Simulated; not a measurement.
## Moving the knobs of a GW run on MoSO (2H monolayer (Janus))

A base run on MoSO (2H monolayer (Janus)), then changed inputs.

Main program and level: unnamed code; G0W0 on PBE, plane waves, PAW; PAW set soft_1.

In doubt: GW ran without a cut-off Coulomb interaction for the vacuum (step 4), so the values of those runs are not to be relied on.

## (1) Starting point

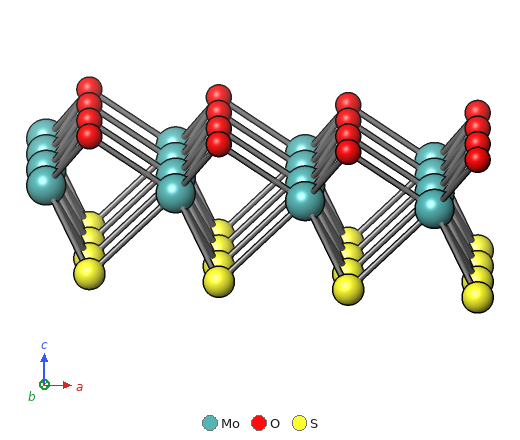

Start, viewed nearly edge on; molybdenum teal, oxygen red, sulfur yellow. 4×4×1 cells are drawn.

The cell holds 3 atoms: 1 Mo, 1 O and 1 S. Cell: a = 3.000 Å, b = 3.000 Å, c = 28.800 Å, α = 90.0°, β = 90.0°, γ = 120.0°. Vacuum lies along c.

The structure was relaxed with PBE. The runs that relaxed it are not among those shown. The Coulomb interaction is cut off across the vacuum.

## (2) The base run: 3×3×1 mesh, 202 empty bands, screening to 54 eV, PAW set soft_1 files

Now the one-shot GW correction: screening in the RPA, then the self-energy of the levels asked for. This step takes PAW set soft_1 files.

Input file input.yaml:

```yaml
crystal:
  lattice:
    - [3.0000149636, 0.0, 0.0]
    - [-1.5000074818, 2.5980891702, 0.0]
    - [0.0, 0.0, 28.8]
  atoms:
    - { symbol: Mo, position: [0.3333333333, 0.6666666667, 0.5083329186] }
    - { symbol: O, position: [0.6666666667, 0.3333333333, 0.5482210235] }
    - { symbol: S, position: [0.6666666667, 0.3333333333, 0.4517789765] }
  periodic: [true, true, false]
kpoints:
  mp_grid: { grid: [3, 3, 1] }
hamiltonian:
  xc: pbe
  pseudopotentials: { kind: paw, paw: { folder: soft_1 } }
scf:
  occupations: { method: fixed }
gw:
  n_empty_bands: 202
  ecut_chi: 54.0
  qp_bands: [v2, c2]
  qp_kpoints: band_edges
  screening: { model: contour_deformation }
```

Command:

```sh
> dft run input.yaml --threads 4 --pin off --max-ram 17510MiB --backend cpu --events-out ev --progress --plain --runs-dir out
```

Numbers of over 12 decimals in the logs are rounded to 6 here.

Output:

```text
Engine: dft, aarch64-unknown-linux-gnu
Pseudopotentials: kind: paw
Pseudopotential: Mo, paw, valence charge 14, recommended cutoff 420 eV (normal), soft_1/Mo.paw
Pseudopotential: O, paw, valence charge 6, recommended cutoff 420 eV (normal), soft_1/O.paw
Pseudopotential: S, paw, valence charge 6, recommended cutoff 420 eV (normal), soft_1/S.paw
Functional definition: PBE
  parameter kappa = 0.804
  parameter beta = 0.066725
  exchange = pbe_x(kappa = kappa, mu = beta*pi^2/3)
  correlation = pbe_c(beta = beta)
Crystal: 3 atoms, lattice volume = 224.476 Å³
Basis set: ecut = 420 eV, 4249 PW (Γ)
Bands: 17, of which v1, the nominal top of the filled ones, is band 13 counted from 1 (12 counted from 0)
Symmetry: 6 space group operations
Space group: P3m1 (ITA 156), of the structure as read, at distance tolerance 6.1e-5 Å
k-points: 3 of 9 (time reversal used)
Non-local potential: Mo, projectors of the file, l = 0: 3, l = 1: 2, l = 2: 2, l = 3: 1
Non-local potential: O, projectors of the file, l = 0: 2, l = 1: 2, l = 2: 1
Non-local potential: S, projectors of the file, l = 0: 2, l = 1: 2, l = 2: 1
PAW form: soft (Blöchl's): semilocal exchange-correlation on the pseudo side does not see the compensation charge
PAW one-centre angular grid: Mo, 590 points (default); XC on 64 Gauss nodes
PAW one-centre angular grid: O, 110 points (default); XC on 64 Gauss nodes
PAW one-centre angular grid: S, 110 points (default); XC on 64 Gauss nodes
Initial density: superposition of atomic densities (neutral atoms: chi_scale 0, normalization atom)
Initial wavefunctions: pseudopotential atomic-orbital guess
Functional: x = pbe(κ = 0.804, μ = 0.219515), c = pbe(β = 0.066725)
SCF iter   1: F=—  HF=-6430.211354 eV  |F-HF|=—  |Δ(HF+E_count)|=         —  Δρ=7.05e-2  dr2=1.41e1  ethr=3.10e-3  ⟨swp⟩=8.0  Hψ=352  notcnv=0  defer=6
preconditioner: auto → none  [insulator: Δε(μ)=2.112 eV  Ē_g=10.988 eV  n_scr=16 (ndim 8)  ℏωp=10.5 eV  f_vac=0.774  ε∞_Penn≈1.9]
SCF iter   2: F=—  HF=-6433.783220 eV  |F-HF|=—  |Δ(HF+E_count)|=    3.57e0  Δρ=1.35e-1  dr2=6.65e1  ethr=3.10e-3  ⟨swp⟩=7.7  Hψ=253  notcnv=0  defer=5  recentre
SCF iter   3: F=—  HF=-6427.910475 eV  |F-HF|=—  |Δ(HF+E_count)|=    5.87e0  Δρ=3.30e-2  dr2=5.62e0  ethr=3.10e-3  ⟨swp⟩=5.3  Hψ=205  notcnv=0  defer=4
SCF iter   4: F=—  HF=-6427.188221 eV  |F-HF|=—  |Δ(HF+E_count)|=   7.22e-1  Δρ=1.85e-2  dr2=1.11e0  ethr=3.10e-3  ⟨swp⟩=5.0  Hψ=142  notcnv=0  defer=6
SCF iter   5: F=—  HF=-6427.010153 eV  |F-HF|=—  |Δ(HF+E_count)|=   1.78e-1  Δρ=9.34e-3  dr2=7.83e-2  ethr=3.10e-3  ⟨swp⟩=4.0  Hψ=132  notcnv=0  defer=6
SCF iter   6: F=—  HF=-6427.011041 eV  |F-HF|=—  |Δ(HF+E_count)|=   8.87e-4  Δρ=3.79e-3  dr2=9.68e-2  ethr=3.01e-4  ⟨swp⟩=3.7  Hψ=133  notcnv=0  defer=6
[...]
SCF iter  12: F=-6426.997720 eV  HF=-6426.997720 eV  |F-HF|=6.12e-8  |Δ(HF+E_count)|=   2.74e-8  Δρ=2.57e-6  dr2=6.83e-8  ethr=3.85e-10  ⟨swp⟩=13.3  Hψ=338  notcnv=0
SCF 1 converged in 12 iterations: F = -6426.997720 eV  dr2 = 6.83e-8
[...]
NSCF: frozen V_eff on 3 k-points
G₀W₀ screening: q 1/3
[... further progress lines ...]
NSCF: frozen V_eff on 1 k-points
SCF converged after 12 iterations
Free energy (F): -6426.997720 eV
Harris-Foulkes:  -6426.997720 eV  (|F-HF|=6.12e-8)
Internal energy: -6426.997720 eV  (E = F + TS)
E sigma→0 (E₀):  -6426.997720 eV
Fermi energy:    -5.803767 eV
--- Per-component energies (eV) ---
  E_band       = -610.555258
  E_kinetic    = 694.928794
  E_local      = -48305.035239  (includes V_loc(G=0)·N_el)
  E_nonlocal   = 233.786557
  E_hartree    = 23684.967839
  E_xc         = -336.513624
  E_vxc        = -393.506944  (∫ρ·V_xc dr)
  E_paw        = -3981.645771  (= ΣΔE_a)
  E_vpaw       = -210.637981  (= ΣTr[D̂ρ^β])
  E_aug_tail   = 0.000819  (compensation charges beyond the density's cutoff)
  E_ewald      = 21582.512904
  E_smearing   = -0.000000  (= −TS)
  E_closure    = -0.000000  (closes the sum)
  Σ components = -6426.997720   (vs F -6426.997720, Δ=0.00e0)
--- Band table (eV) ---
  k-point 0: bands = [... 9 lower, -9.0796, -8.0239, -8.0239, -5.8038, -3.7575, -3.7575, -3.2094, -3.2094]
  k-point 1: bands = [... 9 lower, -10.5225, -8.6120, -8.2348, -7.1833, -4.0671, -3.8387, -2.8690, -2.0709]
  k-point 2: bands = [... 9 lower, -10.5748, -9.6479, -8.8547, -6.8066, -4.7046, -3.0485, -2.4812, -1.8264]
--- G₀W₀: contour deformation, 7 samples at zero and on the imaginary axis and 1 off it, 9 q-points, 202 empty bands' worth ---
  eigenvalues of the whole cell's RPA ε∞ on this k-mesh (on a slab, of 1 + 4πα/V) = 1.1451, 3.9609, 3.9609; static W/v taken at q = 0 is 0.457976
  bands read: the sum over 215 bands ends inside a degenerate multiplet in 1 slot, whose members it reads at an even weight; the widest, k=0: bands 215 to 216 (counted from 1) at 1/2 each
  gw.qp_kpoints: band_edges: 3 of 3 stored k-points solved, in 1 pass; an edge of the gap read off the rows below is read off those points alone
    ik  band        ε_KS         Σx   Σc(E_QP)       V_xc       Z   E_QP_lin       E_QP  E_QP is
     0    12     -8.0239   -21.2089     2.2206   -19.2027  0.7088    -7.8146    -7.8094  root
     0    13     -5.8038   -21.7439     1.9888   -20.0022  0.6997    -5.5582    -5.5566  root
     0    14     -3.7575   -16.4170    -4.2368   -21.6818  0.6994    -2.6757    -2.7294  root
     0    15     -3.7575   -16.4170    -4.2368   -21.6818  0.6994    -2.6757    -2.7294  root
     1    12     -8.2348   -20.7257     2.6205   -18.1926  0.7021    -8.1473    -8.1475  root
     1    13     -7.1833   -21.3145     2.2772   -19.2012  0.6962    -7.0202    -7.0193  root
     1    14     -4.0671   -14.6377    -4.0986   -19.5718  0.7031    -3.1970    -3.2316  root
     1    15     -3.8387   -16.1266    -4.3273   -21.4439  0.6981    -2.7992    -2.8487  root
     2    12     -8.8547   -22.7722     3.9676   -18.8350  0.6679    -8.8243    -8.8242  root
     2    13     -6.8066   -20.6272     1.4455   -19.4363  0.7068    -6.5539    -6.5521  root
     2    14     -4.7046   -16.0160    -4.1583   -21.1025  0.6974    -3.7284    -3.7764  root
     2    15     -3.0485   -14.1008    -4.4501   -19.4343  0.6951    -2.1319    -2.1651  root
```

Wall time 9.9 s (4 threads of Arm Neoverse V2, shared host); peak memory 1.1 GiB; 33 s of CPU time.

This step gave:

```yaml
bands_summed: 215
plane_waves_in_the_screening_matrix: 197
q_points_in_the_mesh: 9
g0w0_gap_on_the_mesh: 1.780 eV
k_of_the_valence_top: 0, 0, 0
k_of_the_conduction_bottom: 0.3333, 0.3333, 0
starting_gap_on_the_mesh: 1.099 eV
z_at_the_valence_top: 0.6997
z_at_the_conduction_bottom: 0.6974
least_direct_g0w0_gap_on_the_computed_points: 2.776 eV
```

The gap on the mesh goes from 1.10 eV to 1.78 eV, a correction of +0.68 eV. Between the two edge states, bare exchange in place of the xc potential would open the gap by 6.83 eV, and correlation takes back 6.15 eV.

## (3) Variant: taller cell

The cell differs from the one that the last finished run ended in (c 28.800 → 40.800 Å).

input.yaml, the sections that differ from step 2:

```yaml
crystal:
  lattice:
    - [3.0000149636, 0.0, 0.0]
    - [-1.5000074818, 2.5980891702, 0.0]
    - [0.0, 0.0, 40.8]
  atoms:
    - { symbol: Mo, position: [0.3333333333, 0.6666666667, 0.5058820602] }
    - { symbol: O, position: [0.6666666667, 0.3333333333, 0.5340383696] }
    - { symbol: S, position: [0.6666666667, 0.3333333333, 0.4659616304] }
  periodic: [true, true, false]
gw:
  n_empty_bands: 286
  ecut_chi: 54.0
  qp_bands: [v2, c2]
  qp_kpoints: band_edges
  screening: { model: contour_deformation }
# kpoints, hamiltonian, scf: as in step 2
```

Output:

```text
[...]
Crystal: 3 atoms, lattice volume = 318.008 Å³
Basis set: ecut = 420 eV, 6029 PW (Γ)
Bands: 17, of which v1, the nominal top of the filled ones, is band 13 counted from 1 (12 counted from 0)
Symmetry: 6 space group operations
[...]
k-points: 3 of 9 (time reversal used)
[...]
SCF iter   1: F=—  HF=-6430.211856 eV  |F-HF|=—  |Δ(HF+E_count)|=         —  Δρ=5.93e-2  dr2=1.41e1  ethr=3.10e-3  ⟨swp⟩=8.0  Hψ=362  notcnv=0  defer=6
[...]
SCF iter  12: F=-6426.997610 eV  HF=-6426.997610 eV  |F-HF|=1.42e-8  |Δ(HF+E_count)|=   7.73e-8  Δρ=1.24e-6  dr2=1.51e-8  ethr=3.85e-10  ⟨swp⟩=12.0  Hψ=297  notcnv=0
SCF 1 converged in 12 iterations: F = -6426.997610 eV  dr2 = 1.51e-8
[...]
NSCF: frozen V_eff on 3 k-points
G₀W₀ screening: q 1/3
[... further progress lines ...]
[...]
SCF converged after 12 iterations
Free energy (F): -6426.997610 eV
[...]
Internal energy: -6426.997610 eV  (E = F + TS)
E sigma→0 (E₀):  -6426.997610 eV
Fermi energy:    -5.803608 eV
[...]
--- Band table (eV) ---
  k-point 0: bands = [... 9 lower, -9.0794, -8.0236, -8.0236, -5.8036, -3.7573, -3.7573, -3.2093, -3.2093]
  k-point 1: bands = [... 9 lower, -10.5224, -8.6118, -8.2346, -7.1831, -4.0669, -3.8385, -2.8688, -2.0707]
  k-point 2: bands = [... 9 lower, -10.5746, -9.6478, -8.8545, -6.8064, -4.7044, -3.0483, -2.4810, -1.8262]
[...]
0    12     -8.0236   -21.2088     2.2201   -19.2027  0.7090    -7.8150    -7.8096  root
     0    13     -5.8036   -21.7438     1.9872   -20.0022  0.6998    -5.5595    -5.5580  root
     0    14     -3.7573   -16.4170    -4.2395   -21.6819  0.6994    -2.6786    -2.7319  root
     0    15     -3.7573   -16.4170    -4.2395   -21.6819  0.6994    -2.6786    -2.7319  root
     1    12     -8.2346   -20.7257     2.6199   -18.1925  0.7021    -8.1476    -8.1478  root
     1    13     -7.1831   -21.3144     2.2749   -19.2012  0.6962    -7.0221    -7.0213  root
     1    14     -4.0669   -14.6377    -4.1001   -19.5718  0.7032    -3.1984    -3.2329  root
     1    15     -3.8385   -16.1266    -4.3293   -21.4439  0.6981    -2.8013    -2.8505  root
     2    12     -8.8545   -22.7722     3.9676   -18.8349  0.6680    -8.8243    -8.8242  root
     2    13     -6.8064   -20.6272     1.4428   -19.4363  0.7067    -6.5563    -6.5544  root
     2    14     -4.7044   -16.0160    -4.1596   -21.1025  0.6975    -3.7297    -3.7775  root
     2    15     -3.0483   -14.1007    -4.4526   -19.4343  0.6952    -2.1345    -2.1674  root
```

The job ended after 23 s (4 threads; peak memory 1.8 GiB; 82 s of CPU time).

The G0W0 gap on the mesh is 1.781 eV.

Against the base:

```csv
setting,base,variant
empty bands,202,286
cell height (Å),28.8,40.8
```

```csv
quantity,variant,base
starting gap on the mesh,1.099,1.099
G0W0 gap on the mesh,1.781,1.780
least direct G0W0 gap on the computed points,2.777,2.776
Z at the valence top,0.700,0.700
Z at the conduction bottom,0.697,0.697
```

## (4) Variant: repeated sheets, Coulomb interaction not cut

The cell differs from the one that the last finished run ended in (c 40.800 → 18.800 Å).

input.yaml, the sections that differ from step 3:

```yaml
crystal:
  lattice:
    - [3.0000149636, 0.0, 0.0]
    - [-1.5000074818, 2.5980891702, 0.0]
    - [0.0, 0.0, 18.8]
  atoms:
    - { symbol: Mo, position: [0.3333333333, 0.6666666667, 0.5127653222] }
    - { symbol: O, position: [0.6666666667, 0.3333333333, 0.5738705042] }
    - { symbol: S, position: [0.6666666667, 0.3333333333, 0.4261294958] }
  periodic: [true, true, true]
gw:
  n_empty_bands: 132
  ecut_chi: 54.0
  qp_bands: [v2, c2]
  qp_kpoints: band_edges
  screening: { model: contour_deformation }
# kpoints, hamiltonian, scf: as in step 3
```

Output:

```text
[...]
Crystal: 3 atoms, lattice volume = 146.533 Å³
Basis set: ecut = 420 eV, 2751 PW (Γ)
Bands: 17, of which v1, the nominal top of the filled ones, is band 13 counted from 1 (12 counted from 0)
Symmetry: 6 space group operations
[...]
k-points: 3 of 9 (time reversal used)
[...]
SCF iter   1: F=—  HF=-6430.213153 eV  |F-HF|=—  |Δ(HF+E_count)|=         —  Δρ=8.73e-2  dr2=1.41e1  ethr=3.10e-3  ⟨swp⟩=6.0  Hψ=291  notcnv=0  defer=6
[...]
SCF iter  12: F=-6427.002860 eV  HF=-6427.002860 eV  |F-HF|=1.55e-8  |Δ(HF+E_count)|=   2.29e-8  Δρ=3.64e-6  dr2=1.80e-8  ethr=3.85e-10  ⟨swp⟩=6.3  Hψ=238  notcnv=0
SCF 1 converged in 12 iterations: F = -6427.002860 eV  dr2 = 1.80e-8
[...]
G₀W₀ screening: q 1/3
[... further progress lines ...]
[...]
SCF converged after 12 iterations
Free energy (F): -6427.002860 eV
[...]
Internal energy: -6427.002860 eV  (E = F + TS)
E sigma→0 (E₀):  -6427.002860 eV
Fermi energy:    -0.655258 eV
[...]
--- Band table (eV) ---
  k-point 0: bands = [... 9 lower, -3.9136, -2.8651, -2.8651, -0.6553, 1.3949, 1.3949, 1.9540, 1.9540]
  k-point 1: bands = [... 9 lower, -5.3759, -3.4481, -3.0740, -2.0336, 1.0976, 1.3191, 2.2851, 3.0871]
  k-point 2: bands = [... 9 lower, -5.4212, -4.5009, -3.6993, -1.6494, 0.4516, 2.1151, 2.6736, 3.3359]
[...]
0    12     -2.8651   -21.3095     2.3311   -19.2049  0.7135    -2.6424    -2.6386  root
     0    13     -0.6553   -21.8065     2.0885   -19.9898  0.7009    -0.3852    -0.3834  root
     0    14      1.3949   -16.3676    -4.2731   -21.6833  0.7005     2.4904     2.4375  root
     0    15      1.3949   -16.3676    -4.2731   -21.6833  0.7005     2.4904     2.4375  root
     1    12     -3.0740   -20.8123     2.7201   -18.1932  0.7020    -2.9730    -2.9730  root
     1    13     -2.0336   -21.3524     2.3683   -19.1895  0.6971    -1.8293    -1.8281  root
     1    14      1.0976   -14.5806    -4.1538   -19.6062  0.7039     2.0061     1.9695  root
     1    15      1.3191   -16.0873    -4.3576   -21.4489  0.6991     2.3713     2.3230  root
     2    12     -3.6993   -22.8344     4.0572   -18.8035  0.6692    -3.6731    -3.6730  root
     2    13     -1.6494   -20.6883     1.5492   -19.4402  0.7081    -1.3506    -1.3484  root
     2    14      0.4516   -15.9807    -4.1820   -21.0988  0.6986     1.4343     1.3877  root
     2    15      2.1151   -14.0107    -4.5147   -19.4516  0.6959     3.0799     3.0414  root
```

Elapsed: 3.7 s, on 4 threads; peak memory 0.62 GiB; 12 s of CPU time.

Against the base:

```csv
setting,base,variant
empty bands,202,132
cell height (Å),28.8,18.8
Coulomb cut-off,across the vacuum,none
```

```csv
quantity,variant,base
starting gap on the mesh,1.107,1.099
G0W0 gap on the mesh,1.771,1.780
least direct G0W0 gap on the computed points,2.736,2.776
Z at the valence top,0.701,0.700
Z at the conduction bottom,0.699,0.697
```

## (5) Summary of results

| Item | Value |
| --- | --- |
| base | 1.78 eV, 9.9 s |
| taller cell | 1.78 eV, 23 s |
| repeated sheets, Coulomb interaction not cut | 1.77 eV, 3.7 s |

Taller cell: the gap moves by +0.0003 eV and the time by a factor of 2.3. The variant differs from the base in empty bands and cell height together, so the change can't be laid to one of them. Repeated sheets, Coulomb interaction not cut: the gap moves by −0.01 eV and the time by a factor of 0.38; such settings are too crude to quote. The variant differs from the base in empty bands, cell height and Coulomb cut-off together, so the change can't be laid to one of them. All runs here use a coarse mesh and modest cutoffs; they test settings and are not final values. Mesh or cutoff lie under what a gap needs, so these runs test behaviour and cost; their gaps are not to be quoted. The mesh in the plane is coarse for a sheet; gap and any exciton binding can still move on denser ones. The many-body steps are scalar-relativistic: spin-orbit coupling is not in them.

[Paths, hosts, dates, memory and timing lines, banners, echoed tables and standing remarks are left out of the program output.]

[Logs are printed without paths, hosts, clocks, repeated set-up lines and the standing remarks that a program may print on its own settings, such as how far it seeks lower states.]

[Runs of the session that timed out or met a known fault of the program may be left out.]

[Cells called generated may have been cut or substituted from an entry of the Crystallography Open Database or the Materials Project.]

[Hosts, paths, dates, database ids (printed as entryN), source tags and the programs' standing remarks are cut or masked in the printed files.]
